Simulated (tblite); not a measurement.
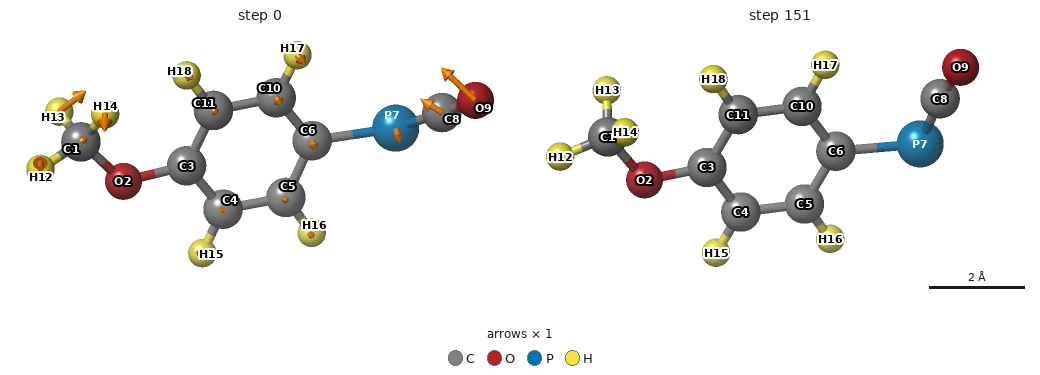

The structure of C₈H₇O₂P before (left) and after (right) a relaxation, at one scale. The orange arrows give the displacements, at their true length.

A ball-and-stick model, seen at a tilt.

These are results of GFN2-xTB geometry optimisation, gas phase in tblite 0.8.0, not measurements. 

Summarise the run.

The atom that moves furthest after the best rigid fit is O9 (1.02 Å). Largest moves by element: O 1.02 Å, H 0.80 Å, C 0.55 Å, P 0.35 Å. Near-neighbour distances that change, for instance: O2–C3 1.395 → 1.358 Å, C8–O9 1.196 → 1.163 Å, C1–H12 1.120 → 1.089 Å, C3–C4 1.377 → 1.397 Å. Among the angles between lasting bonds that change: C6–P7–C8 116.3° → 97.8°, O2–C1–H12 112.1° → 105.6°, O2–C1–H13 105.2° → 111.5°. Among other motions, torsion angles change about C6–P7 by about 30°, C1–O2 by about 25°. After 151 geometry steps the energy has fallen by 0.613 eV.
